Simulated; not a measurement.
The plutonium ion Pu⁸⁹⁺ in the configuration [He] 2s2 2p1 (2p1/2: 1). Computed with the in-house radial solver: Dirac Kohn-Sham, PBEsol, spin-unpolarised, spherical densities, point nucleus.

Wanted: the number of electrons inside radius r (solid) and the radial density 4πr²ρ (dashed).

The count levels off at 5 electrons. Half of them lie within 0.0300 bohr, 90 % within 0.0713 bohr and 99 % within 0.109 bohr. The radial density has a minimum at 0.0280 bohr, where the count stands at 2.4; this parts the shells that the density resolves.

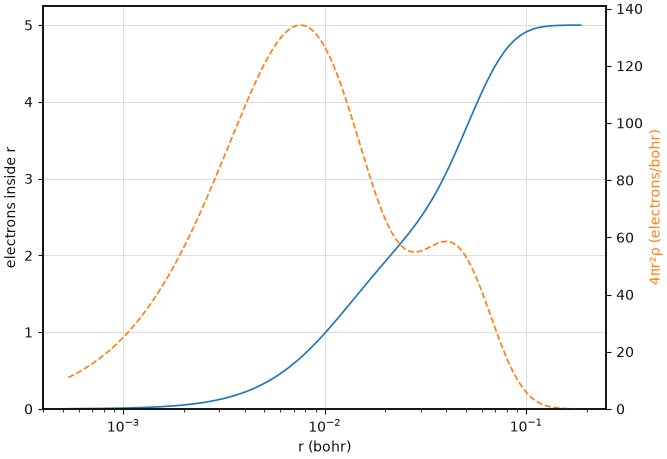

Timing: the run behind this took 0.05 s of wall time on one thread (processor not recorded).
